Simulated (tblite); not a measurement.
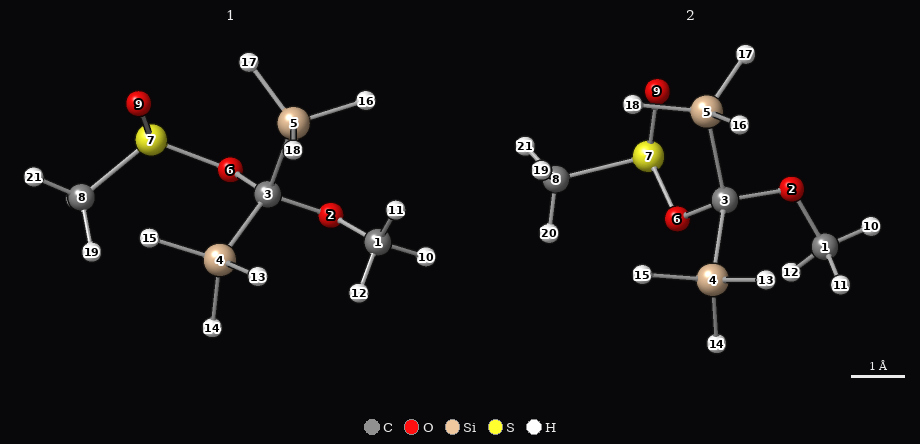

Two geometries of C$_{3}$H$_{12}$O$_{3}$SSi$_{2}$, drawn at one scale. One is the start of a relaxation, the other its converged end. Style: ball-and-stick. Shown at a tilt.

All numbers below come from GFN2-xTB geometry optimisation, gas phase in tblite. 

**Which of the two is the end point?**

Structure 2 is the relaxed one. H18 moves most after the best rigid fit: 2.60 Å. By element the largest moves are H 2.60 Å, O 1.67 Å, Si 1.08 Å, S 1.03 Å, C 0.88 Å. Near-neighbour distances that change, for instance: Si4–S7 3.162 → 4.146 Å, Si5–O9 3.075 → 2.386 Å, Si5–S7 3.380 → 3.223 Å, C3–Si4 1.834 → 1.918 Å. Bond angles that change, for instance: O6–S7–C8 115.1° → 94.8°, Si4–C3–O6 112.5° → 98.7°, H17–Si5–H18 108.2° → 121.1°. Groups turn about O2–C3 by about 110°, C3–O6 by about 105°, C3–Si5 by about 105°. After 214 geometry steps the energy has fallen by 53.8 kcal/mol. The run took 4.4 s on 1 thread of Arm Neoverse N1 (shared host).
